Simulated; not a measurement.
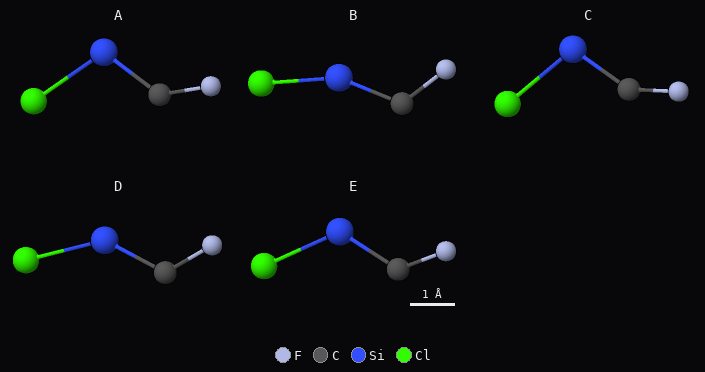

5 geometries from one relaxation of SiCClF, in shuffled order. The picture is a ball-and-stick view, seen at a tilt.

All numbers below come from an electronic-structure code, RKS PBE0-D4/def2-TZVP. Set-up: force threshold 0.005 eV/Å; at most 200 steps.

### Order the frames from highest to lowest energy.

B, D, E, A, C. They are steps 0, 1, 2, 3, 10, at +20.1 kcal/mol, +11.7 kcal/mol, +4.86 kcal/mol, +2.48 kcal/mol relative to the last. The atom that moves furthest after the best rigid fit is the Si atom (0.65 Å). Largest moves by element: Si 0.65 Å, Cl 0.55 Å, F 0.51 Å, C 0.38 Å. Among the contacts that change: C–F 1.355 → 1.269 Å, Cl–Si 1.985 → 2.060 Å, C–Si 1.719 → 1.709 Å. Among the angles between lasting bonds that change: C–Si–Cl 156.3° → 110.6°, F–C–Si 125.2° → 150.0°. The energy falls by 20.1 kcal/mol in 8 accepted moves (10 points after the start). The largest force component goes from 1.9 to 0.0014 eV/Å. The line search rejected the trial steps at points 4, 7 of the run, counted from 0. Cost: 13 s on 2 threads of Intel Xeon 6975P-C, on a shared host.
